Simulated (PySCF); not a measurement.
## Run report: C4H3S3 (charge −1), NMR shielding calculation

C4H3S3, charge −1, computed with GIAO PW91/3-21G NMR shielding, non-relativistic, gas phase (PySCF 2.14.0).

The geometry comes from this level: GFN2-xTB. Figures and captions count atoms from 1; the log counts them from 0 in places.

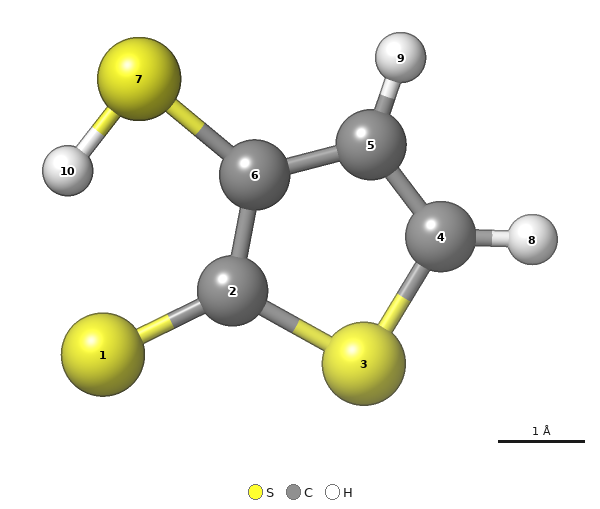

**Figure 1.** The structure as given in the input (ball-and-stick view, seen on its broad side; atoms are numbered from 1 in the order of the input).

## Results in brief

- outcome: converged
- total energy: −1341.954759 hartree
- HOMO: 0.65 eV
- LUMO: 3.71 eV
- isotropic shielding, S: 392.3 to 651.4 ppm
- isotropic shielding, C: 70.6 to 114.7 ppm
- isotropic shielding, H: 27.0 to 28.3 ppm
- hardware: 1 CPU thread, shared host
- wall time: 15 s
- peak memory: 0.46 GiB

Settings chosen away from the usual ones: PW91/3-21G. The highest filled orbital lies above zero: either the extra electron isn't bound at this level, or the self-interaction error of the functional lifts the level.

## Input file
```
{"job": {"kind": "nmr", "xc": "PW91", "basis": "3-21G", "pop": true}, "charge": -1, "multiplicity": 1}
S      2.081929    -0.640948    -1.694047
C      0.660703    -0.512845    -0.792314
S     -0.713233    -1.613490    -0.923065
C     -1.599497    -0.738599     0.288446
C     -0.894092     0.320768     0.760793
C      0.368521     0.447593     0.156826
S      1.563457     1.698764     0.513606
H     -2.579580    -1.077402     0.561587
H     -1.252947     0.998730     1.517614
H      2.373622     1.122082    -0.411975
```

The first line tells a small driver script what to run in PySCF; the rest is the geometry in Å.

Run as:
```bash
OMP_NUM_THREADS=1 python <driver script> task.json out
```

## Log
```
coarse grid: 11080 points
cycle   1  E = -1341.8357770592  dE =  3.151e-01  |g| = 4.483e-01  |ddm| = 4.313e+00
cycle   2  E = -1341.7270053382  dE =  1.088e-01  |g| = 6.962e-01  |ddm| = 2.127e+00
cycle   3  E = -1341.8827105343  dE = -1.557e-01  |g| = 2.632e-01  |ddm| = 1.665e+00
cycle   4  E = -1341.9046842358  dE = -2.197e-02  |g| = 8.279e-02  |ddm| = 5.007e-01
cycle   5  E = -1341.9063618482  dE = -1.678e-03  |g| = 3.626e-02  |ddm| = 1.654e-01
cycle   6  E = -1341.9067113142  dE = -3.495e-04  |g| = 1.332e-02  |ddm| = 7.345e-02
cycle   7  E = -1341.9067619563  dE = -5.064e-05  |g| = 1.594e-03  |ddm| = 2.075e-02
cycle   8  E = -1341.9067626613  dE = -7.049e-07  |g| = 7.457e-04  |ddm| = 3.917e-03
final grid: 96192 points
cycle   9  E = -1341.9547253866  dE =  3.123e-06  |g| = 1.089e-02  |ddm| = 2.987e-02
cycle  10  E = -1341.9545833041  dE =  1.421e-04  |g| = 2.382e-02  |ddm| = 5.429e-02
cycle  11  E = -1341.9547557418  dE = -1.724e-04  |g| = 3.079e-03  |ddm| = 4.386e-02
cycle  12  E = -1341.9547589923  dE = -3.250e-06  |g| = 7.970e-04  |ddm| = 5.839e-03
cycle  13  E = -1341.9547591565  dE = -1.642e-07  |g| = 2.914e-04  |ddm| = 1.619e-03
cycle  14  E = -1341.9547591834  dE = -2.691e-08  |g| = 7.400e-05  |ddm| = 5.319e-04
cycle  15  E = -1341.9547591848  dE = -1.405e-09  |g| = 2.690e-05  |ddm| = 1.262e-04
cycle  16  E = -1341.9547591850  dE = -1.978e-10  |g| = 6.838e-06  |ddm| = 5.039e-05
```

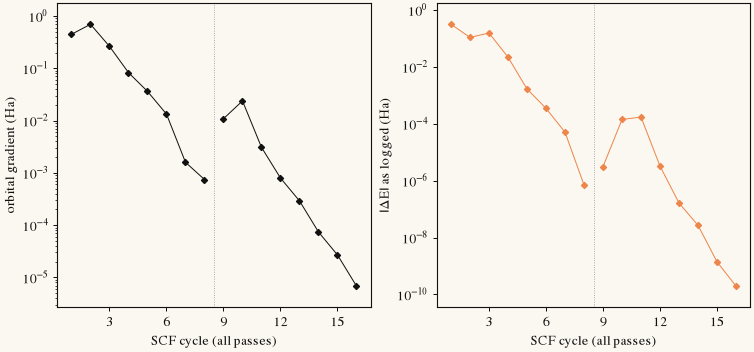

**Figure 2.** Convergence of the self-consistent field: orbital gradient and size of the energy change against the SCF cycle. The dotted line marks the change from a coarse to the final integration grid. The first 8 cycles use a coarse grid, the final grid takes over at cycle 9, and the field converges after 16 cycles in all.

```
converged SCF energy = -1341.9547591850

GIAO shielding tensors (ppm)
atom      isotropic    diamagn.    paramagn.     s11        s22        s33       span
  0 S      575.537    1053.553    -478.015    419.775    563.181    743.655    323.880
  1 C       70.583     265.609    -195.026     28.741     75.749    107.259     78.518
  2 S      392.308    1053.926    -661.618    233.914    468.516    474.496    240.582
  3 C      114.700     264.321    -149.622     60.557    118.041    165.501    104.944
  4 C      102.490     250.910    -148.419     46.626     98.959    161.886    115.260
  5 C      101.803     257.466    -155.663     48.705    126.908    129.796     81.091
  6 S      651.437    1052.997    -401.560    497.609    647.217    809.483    311.874
  7 H       28.305      33.508      -5.203     24.972     26.507     33.436      8.464
  8 H       27.192      31.570      -4.378     22.796     28.487     30.293      7.497
  9 H       27.020      30.035      -3.015     17.146     27.106     36.808     19.663
```

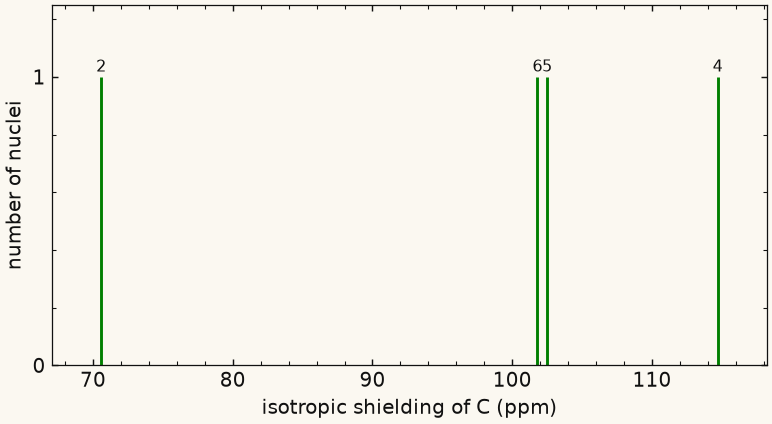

**Figure 3.** Isotropic shieldings of the carbon nuclei in this fixed geometry, labelled by atom number; shielding grows to the right, so chemical shift grows to the left. The least shielded is C2 (70.6 ppm), the most shielded C4 (114.7 ppm).

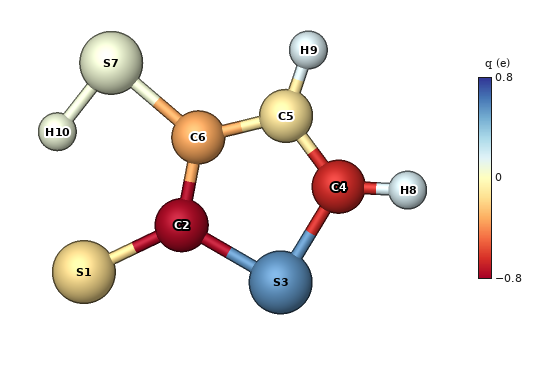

**Figure 4.** Mulliken charges, as the colour of each atom (ball-and-stick view, seen on its broad side; atoms are numbered from 1 in the order of the input; Mulliken charges depend strongly on the basis). By element: S −0.16 to +0.55, C −0.76 to −0.12 and H +0.08 to +0.17 e.

Hardware: one thread of Intel Xeon Platinum 8259CL. The machine was shared with other jobs.
